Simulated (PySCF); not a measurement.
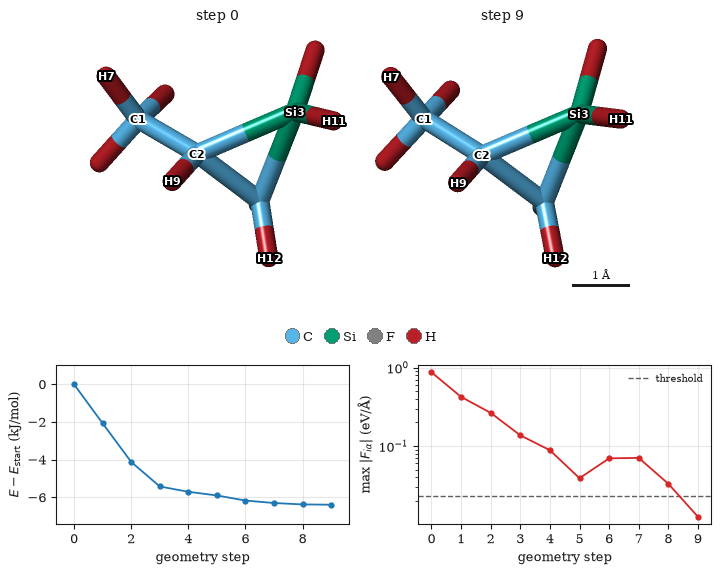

First and last geometry of a relaxation of C₃H₇FSi, with the history of the run. A stick model, seen at a tilt.

The start comes from GFN2-xTB.

All numbers below come from PBE0-D3(BJ)/def2-SVP geometry optimisation, gas phase in PySCF 2.14.0, density-fitted response routines. 

What do the curves and the structures tell?

It converged. The energy falls by 6.39 kJ/mol in 9 geometry steps. Largest force component: 0.87 eV/Å at the start, 0.013 eV/Å at the end. An H atom moves most after the best rigid fit: 0.071 Å. Largest moves by element: H 0.071 Å, F 0.055 Å, Si 0.044 Å, C 0.031 Å. Near-neighbour distances that change, for instance: H–Si 1.448 → 1.483 Å, C–Si 1.898 → 1.881 Å, C–H 1.089 → 1.100 Å, C–F 1.375 → 1.366 Å. Bond angles that change, for instance: Si–C–H 124.7° → 120.3°, H–Si–H 120.2° → 116.6°, C–Si–H 116.9° → 120.1°. The run took roughly 40 core-seconds on a shared host.

| step | E − E(0), kJ/mol | largest force component, eV/Å |
| --- | --- | --- |
| 0 | 0.00 | 0.8739 |
| 1 | -2.07 | 0.4245 |
| 2 | -4.12 | 0.2654 |
| 3 | -5.42 | 0.1373 |
| 4 | -5.70 | 0.0885 |
| 5 | -5.90 | 0.0389 |
| 6 | -6.17 | 0.0698 |
| 7 | -6.30 | 0.0707 |
| 8 | -6.37 | 0.0331 |
| 9 | -6.39 | 0.0125 |
